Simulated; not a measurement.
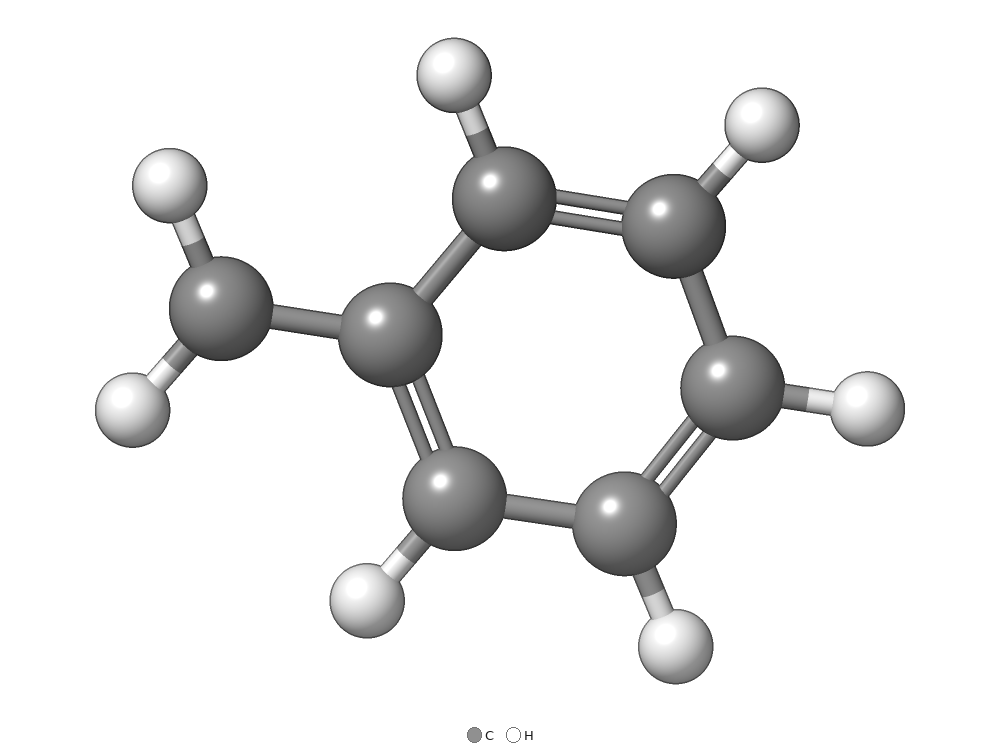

The structure as it stands in the input.

Input:

```yaml
crystal:
  periodic: [false, false, false]
  atoms:
    - {symbol: C, position_ang: [0.137829, -1.575855, 1.619455]}
    - {symbol: C, position_ang: [0.054571, -0.628155, 0.645170]}
    - {symbol: C, position_ang: [0.734679, -0.815648, -0.601394]}
    - {symbol: C, position_ang: [0.646171, 0.141005, -1.572791]}
    - {symbol: C, position_ang: [-0.112890, 1.293659, -1.329200]}
    - {symbol: C, position_ang: [-0.790195, 1.507327, -0.121008]}
    - {symbol: C, position_ang: [-0.713138, 0.561500, 0.861896]}
    - {symbol: H, position_ang: [0.714549, -2.484459, 1.475936]}
    - {symbol: H, position_ang: [-0.369465, -1.453369, 2.571514]}
    - {symbol: H, position_ang: [1.312739, -1.720106, -0.754613]}
    - {symbol: H, position_ang: [1.152704, 0.018613, -2.521623]}
    - {symbol: H, position_ang: [-0.178681, 2.049336, -2.105486]}
    - {symbol: H, position_ang: [-1.364855, 2.413357, 0.022908]}
    - {symbol: H, position_ang: [-1.224020, 0.692804, 1.809226]}
basis:
  gaussian: {orbitals: "6-31G*"}
total_charge: 1
hamiltonian: {xc: {name: BLYP}}
md: {timestep: 0.5 fs, n_steps: 50, ensemble: nve, temperature: 300, initial_velocities: maxwell_boltzmann, seed: 226}
```

It was started with:

```sh
dft run in.yaml --threads 4 --pin off --events-out ev --progress --plain --max-ram 11315MiB
```

What the program printed (its end):

```
mean field -7361.42138865 eV, -270.5272462821 hartree, gradient 9.1e-6 eV, S^2 0.000000; 1 other end points of the search recorded, 0 dependent functions left out
the calculation of the forces begins
reference -7361.42167746 eV, -270.5272568959 hartree; 24, 24 occupied and 95, 95 virtual orbitals, 1449 factors
md step    50: t =    25.00 fs  T =   173.0 K  F+E_penalty+E_count = -7361.42138865 eV  E_kin = 0.268361 eV  conserved = -7361.15302754 eV  (58 SCF iters)
Total energy: -7361.42167746 eV, -270.5272568959 hartree
Atom 0 at     0.160579    -1.630758     1.621669 Å, force    -0.097031     0.496558     1.470529 eV/Å
Atom 1 at     0.065359    -0.644766     0.672345 Å, force    -0.633523     0.923639    -0.423471 eV/Å
Atom 2 at     0.704343    -0.840652    -0.603546 Å, force     0.415964    -0.708759    -0.395707 eV/Å
Atom 3 at     0.693659     0.118203    -1.602643 Å, force    -0.852372     1.387761     1.035676 eV/Å
Atom 4 at    -0.098048     1.333981    -1.352387 Å, force    -0.038856    -0.336357     0.396133 eV/Å
Atom 5 at    -0.868884     1.553757    -0.147777 Å, force     0.914709    -1.669509     0.707143 eV/Å
Atom 6 at    -0.706389     0.597764     0.890238 Å, force    -0.474475     0.101835    -0.142096 eV/Å
Atom 7 at     0.707437    -2.566659     1.504459 Å, force     0.009736    -0.106413    -0.338901 eV/Å
Atom 8 at    -0.228820    -1.450053     2.646924 Å, force    -0.036096    -0.189473    -0.497320 eV/Å
Atom 9 at     1.210872    -1.814907    -0.724390 Å, force     0.047122     0.426637    -0.223059 eV/Å
Atom 10 at     1.324182    -0.004232    -2.479048 Å, force    -0.205337     0.114453    -0.339188 eV/Å
Atom 11 at    -0.146367     2.168627    -2.059926 Å, force     0.237671    -0.315345    -0.371521 eV/Å
Atom 12 at    -1.532506     2.417494     0.026393 Å, force     0.426131    -0.149868    -0.336113 eV/Å
Atom 13 at    -1.215478     0.721860     1.872162 Å, force     0.286357     0.024843    -0.542106 eV/Å
Dipole moment:     0.021365    -0.172557     0.222551 e Å
```

The run converged.

Time and hardware: the run behind this (14 atoms in its input) took 61 s on 4 threads of Arm Neoverse V2. The host was shared, and the program was a development build.
